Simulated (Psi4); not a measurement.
Single-point calculation of GeH

GeH, multiplicity 2, computed with r2SCAN/def2-SVP, UKS, dispersion D4 (Psi4 1.11).

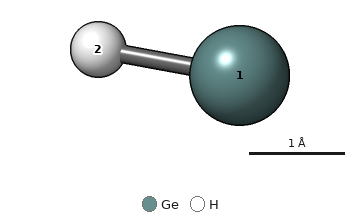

Figure 1. The input geometry (ball-and-stick view, seen at a tilt; atoms are numbered from 1 in the order of the input). Sticks mark near contacts. Bond lengths as drawn: Ge–H 1.60 Å.

## Input (calc.in)
```
memory 1600 MB

molecule system {
  0 2
  Ge     1.261400    -1.756200     0.134200
  H      2.400800    -1.515100     1.238000
  symmetry c1
}

set {
  reference uks
}

energy('r2scan-d4/def2-SVP')
```

Run as:
```bash
psi4 -i calc.in -o calc.out -n 1
```

## Log
```
Psi4 1.11 release

   => Loading Basis Set <=

    Name: DEF2-SVP
    Role: ORBITAL
    Keyword: BASIS

   => R2SCAN-D4(BJ,EEQ)ATM: Empirical Dispersion <=

        a1 =       0.515592
        a2 =       5.773429
       alp =      16.000000
        s6 =       1.000000
        s8 =       0.601875
        s9 =       1.000000
        ga =       3.000000
        gc =       2.000000
        wf =       6.000000

         ---------------------------------------------------------
                                   SCF
                              UKS Reference
                        1 Threads,   1525 MiB Core
         ---------------------------------------------------------

  ==> Geometry <==

    Molecular point group: c1
    Full point group: C_inf_v

    Geometry (in Angstrom), charge = 0, multiplicity = 2:

       Center              X                  Y                   Z               Mass
    ------------   -----------------  -----------------  -----------------  -----------------
         GE          -0.000000000000     0.000000000000    -0.021582489678    73.921177761000
         H            0.000000000000    -0.000000000000     1.583015905559     1.007825032230

  Running in c1 symmetry.

  Rotational constants: A = ************  B =      6.58506  C =      6.58506 [cm^-1]
  Rotational constants: A = ************  B = 197415.12637  C = 197415.12637 [MHz]
  Nuclear repulsion =   10.553214306891748

  Charge       = 0
  Multiplicity = 2
  Electrons    = 33
  Nalpha       = 17
  Nbeta        = 16

  ==> Algorithm <==

  SCF Algorithm Type is DF.
  DIIS enabled.
  MOM disabled.
  Fractional occupation disabled.
  Guess Type is SAD.
  Energy threshold   = 1.00e-06
  Density threshold  = 1.00e-06
  Integral threshold = 1.00e-12

  ==> Primary Basis <==

  Basis Set: DEF2-SVP
    Blend: DEF2-SVP
    Number of shells: 15
    Number of basis functions: 37
    Number of Cartesian functions: 40
    Spherical Harmonics?: true
    Max angular momentum: 2

  ==> DFT Potential <==

   => LibXC <=

    Version 7.1.2

   => Composite Functional: R2SCAN-D4BJEEQATM <=

    r2SCAN Meta-GGA XC Functional  (0.1021/acs.jpclett.0c02405)

    Deriv               =              1
    GGA                 =           TRUE
    Meta                =           TRUE

    Exchange Hybrid     =          FALSE
    MP2 Hybrid          =          FALSE

   => Exchange Functionals <=

    1.0000   XC_MGGA_X_R2SCAN

   => Correlation Functionals <=

    1.0000   XC_MGGA_C_R2SCAN

   => LibXC Density Thresholds  <==

    XC_MGGA_C_R2SCAN:  1.00E-15
    XC_MGGA_X_R2SCAN:  1.00E-11

   => Molecular Quadrature <=

    Radial Scheme          =       TREUTLER
    Pruning Scheme         =           NONE
    Nuclear Scheme         =       TREUTLER

    Blocking Scheme        =         OCTREE
    BS radius alpha        =              1
    Pruning alpha          =              1
    Radial Points          =             75
    Spherical Points       =            302
    Total Points           =          42851
    Total Blocks           =            390
    Max Points             =            256
    Max Functions          =             37
    Weights Tolerance      =       1.00E-15

   => Loading Basis Set <=

    Name: (DEF2-SVP AUX)
    Role: JKFIT
    Keyword: DF_BASIS_SCF

  ==> Integral Setup <==

  DFHelper Memory: AOs need 0.004 GiB; user supplied 1.018 GiB.
  SCF_SUBTYPE=INCORE selected. In-core MEM_DF algorithm will be used.
  Using in-core AOs.

  ==> MemDFJK: Density-Fitted J/K Matrices <==

    J tasked:                   Yes
    K tasked:                    No
    wK tasked:                   No
    Memory [MiB]:              1042
    Algorithm:                 Core
    Schwarz Cutoff:           1E-12
    Mask sparsity (%):       0.0000
    Fitting Condition:        1E-10

   => Auxiliary Basis Set <=

  Basis Set: (DEF2-SVP AUX)
    Blend: DEF2-UNIVERSAL-JKFIT
    Number of shells: 66
    Number of basis functions: 284
    Number of Cartesian functions: 391
    Spherical Harmonics?: true
    Max angular momentum: 5

  Cached 100.0% of DFT collocation blocks in 0.099 [GiB].

  Minimum eigenvalue in the overlap matrix is 4.2929417049E-02.
  Reciprocal condition number of the overlap matrix is 1.3707919142E-02.
    Using symmetric orthogonalization.

  ==> Pre-Iterations <==

  SCF Guess: Superposition of Atomic Densities via on-the-fly atomic UHF (no occupation information).

   -------------------------
    Irrep   Nso     Nmo
   -------------------------
     A         37      37
   -------------------------
    Total      37      37
   -------------------------

  ==> Iterations <==

                           Total Energy        Delta E     RMS |[F,P]|

   @DF-UKS iter SAD: -2073.84772559886915   -2.07385e+03   0.00000e+00
   @DF-UKS iter   1: -2076.03269364727657   -2.18497e+00   6.24034e-02 ADIIS/DIIS
   @DF-UKS iter   2: -2073.76000090909838    2.27269e+00   1.26552e-01 ADIIS
   @DF-UKS iter   3: -2077.18299864574510   -3.42300e+00   1.71619e-02 ADIIS/DIIS
   @DF-UKS iter   4: -2077.25305088165806   -7.00522e-02   2.49661e-03 ADIIS/DIIS
   @DF-UKS iter   5: -2077.25505094806886   -2.00007e-03   3.93794e-04 ADIIS/DIIS
   @DF-UKS iter   6: -2077.25518595301719   -1.35005e-04   2.37389e-05 DIIS
   @DF-UKS iter   7: -2077.25518653257996   -5.79563e-07   3.50078e-06 DIIS
   @DF-UKS iter   8: -2077.25518655246196   -1.98820e-08   8.32609e-07 DIIS
  Energy and wave function converged.

  ==> Post-Iterations <==

   Electrons on quadrature grid:
      Nalpha   =   16.9999992478 ; deviation = -7.522e-07
      Nbeta    =   15.9999992471 ; deviation = -7.529e-07
      Ntotal   =   32.9999984949 ; deviation = -1.505e-06

   @Spin Contamination Metric:   5.152828565E-03
   @S^2 Expected:                7.500000000E-01
   @S^2 Observed:                7.551528286E-01
   @S   Expected:                5.000000000E-01
   @S   Observed:                5.000000000E-01

    Orbital Energies [Eh]
    ---------------------

    Alpha Occupied:

       1A   -398.116261     2A    -49.585257     3A    -44.089867
       4A    -44.087651     5A    -44.085964     6A     -6.168048
       7A     -4.329844     8A     -4.318454     9A     -4.314671
      10A     -1.137496    11A     -1.135648    12A     -1.132104
      13A     -1.125119    14A     -1.124226    15A     -0.473320
      16A     -0.253147    17A     -0.169715

    Alpha Virtual:

      18A     -0.143941    19A      0.038788    20A      0.138326
      21A      0.312150    22A      0.330924    23A      0.346653
      24A      0.353267    25A      0.355554    26A      0.364731
      27A      0.373292    28A      0.499477    29A      0.726289
      30A      1.556887    31A      1.558362    32A      1.882113
      33A      2.347884    34A      2.354080    35A      2.375035
      36A      2.384452    37A      2.564582

    Beta Occupied:

       1A   -398.114732     2A    -49.585409     3A    -44.089709
       4A    -44.085762     5A    -44.085550     6A     -6.166999
       7A     -4.329490     8A     -4.315335     9A     -4.314227
      10A     -1.135927    11A     -1.131806    12A     -1.131652
      13A     -1.121313    14A     -1.120090    15A     -0.443636
      16A     -0.244524

    Beta Virtual:

      17A     -0.128382    18A     -0.083737    19A      0.053734
      20A      0.179323    21A      0.318107    22A      0.367513
      23A      0.374207    24A      0.391429    25A      0.397546
      26A      0.416584    27A      0.416875    28A      0.506769
      29A      0.728464    30A      1.543500    31A      1.550175
      32A      1.873215    33A      2.364846    34A      2.364931
      35A      2.382145    36A      2.397980    37A      2.566646

    Final Occupation by Irrep:
              A
    DOCC [    16 ]
    SOCC [     1 ]
    NA   [    17 ]
    NB   [    16 ]

  @DF-UKS Final Energy: -2077.25518655246196

   => Energetics <=

    Nuclear Repulsion Energy =             10.5532143068917481
    One-Electron Energy =               -2915.5203927565517006
    Two-Electron Energy =                 907.0576449029896366
    DFT Exchange-Correlation Energy =     -79.3455658832714192
    Empirical Dispersion Energy =          -0.0000871225202954
    VV10 Nonlocal Energy =                  0.0000000000000000
    Total Energy =                      -2077.2551865524619643

  UHF NO Occupations:
  HONO-2 :   15  A 1.9997878
  HONO-1 :   16  A 1.9976796
  HONO-0 :   17  A 1.0000000
  LUNO+0 :   18  A 0.0023204
  LUNO+1 :   19  A 0.0002122
  LUNO+2 :   20  A 0.0000246
  LUNO+3 :   21  A 0.0000177

Computation Completed

Properties will be evaluated at   0.000000,   0.000000,   0.000000 [a0]

Properties computed using the SCF density matrix

 Multipole Moments:

 ------------------------------------------------------------------------------------
     Multipole            Electronic (a.u.)      Nuclear  (a.u.)        Total (a.u.)
 ------------------------------------------------------------------------------------

 L = 1.  Multiply by 2.5417464519 to convert [e a0] to [Debye]
 Dipole X            :         -0.0000000            0.0000000           -0.0000000
 Dipole Y            :         -0.0000000           -0.0000000           -0.0000000
 Dipole Z            :         -1.6807860            1.6863467            0.0055606
 Magnitude           :                                                    0.0055606

 ------------------------------------------------------------------------------------

	total time  =          5 seconds =       0.08 minutes

    Psi4 run time: 0:00:05.75
```

## Summary

- outcome: converged
- total energy: −2077.255187 hartree
- dispersion energy: −0.000087 hartree
- basis functions: 37
- ⟨S²⟩: 0.755
- dipole moment: 0.01 D
- hardware: 1 thread of AMD EPYC (Zen 3), 192 GiB of memory available, shared host
- wall time: 7.5 s
- peak memory: 0.31 GiB
